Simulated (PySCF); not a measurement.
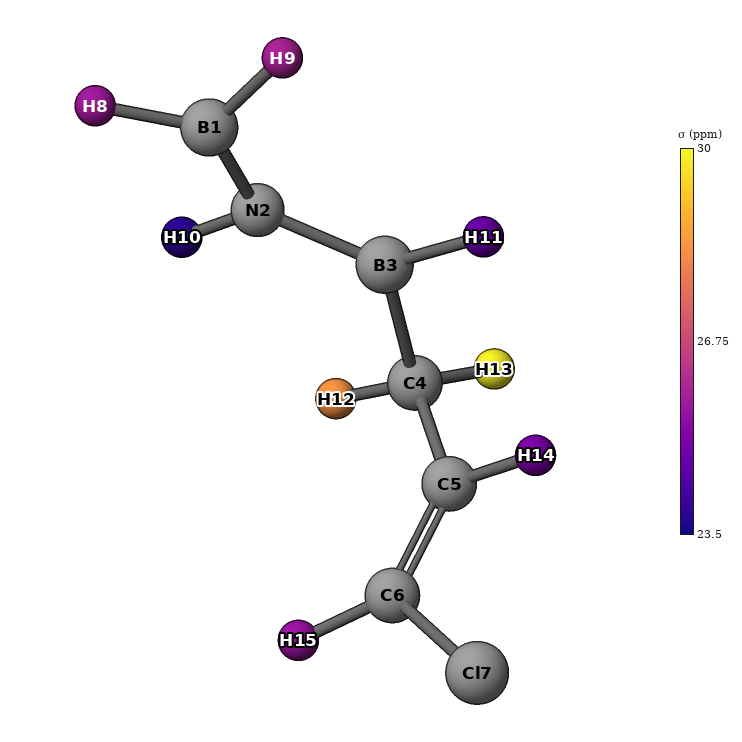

Atoms are coloured by their isotropic NMR shieldings (H only, the others grey). Geometry: a frame of a GFN2-xTB molecular-dynamics simulation, not a minimum. Properties computed with GIAO PBE0/pcSseg-1 NMR shielding, non-relativistic, gas phase (PySCF 2.14.0).

Give the isotropic NMR shieldings of the H atoms atom by atom.

```json
{"atom": "H8", "σ (ppm)": "25.78"}
{"atom": "H9", "σ (ppm)": "25.96"}
{"atom": "H10", "σ (ppm)": "23.87"}
{"atom": "H11", "σ (ppm)": "24.80"}
{"atom": "H12", "σ (ppm)": "28.35"}
{"atom": "H13", "σ (ppm)": "29.80"}
{"atom": "H14", "σ (ppm)": "25.11"}
{"atom": "H15", "σ (ppm)": "25.61"}
```

Timing: the PBE0/pcSseg-1 NMR shielding run behind this (15 atoms in its input) needed 56 s on one thread (processor not recorded).
